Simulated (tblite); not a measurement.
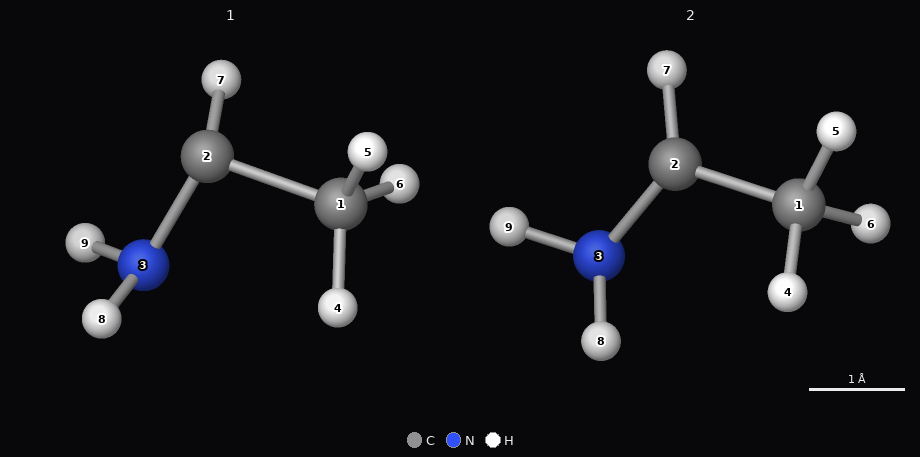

Two geometries of C₂H₆N (multiplicity 2), drawn at one scale. One is the start of a relaxation, the other its converged end. Style: ball-and-stick. Shown at a tilt.

All numbers below come from tblite 0.8.0, GFN2-xTB geometry optimisation, gas phase. 

Which one is relaxed?

Answer. Structure 2 is the relaxed one. After 62 geometry steps the energy has fallen by 0.575 eV. H8 moves most after the best rigid fit: 0.69 Å. By element the largest moves are H 0.69 Å, N 0.25 Å, C 0.20 Å. Near-neighbour distances that change, for instance: C1–C2 1.540 → 1.484 Å, C2–N3 1.439 → 1.401 Å, N3–H9 1.037 → 1.011 Å, C2–H7 1.099 → 1.077 Å. Among the angles between lasting bonds that change: C1–C2–N3 105.1° → 118.1°, C1–C2–H7 106.4° → 119.0°, C2–C1–H6 104.6° → 112.7°. Groups turn about C1–C2 by about 35°. The run took 0.12 s on 1 thread of Arm Neoverse V2 (shared host).
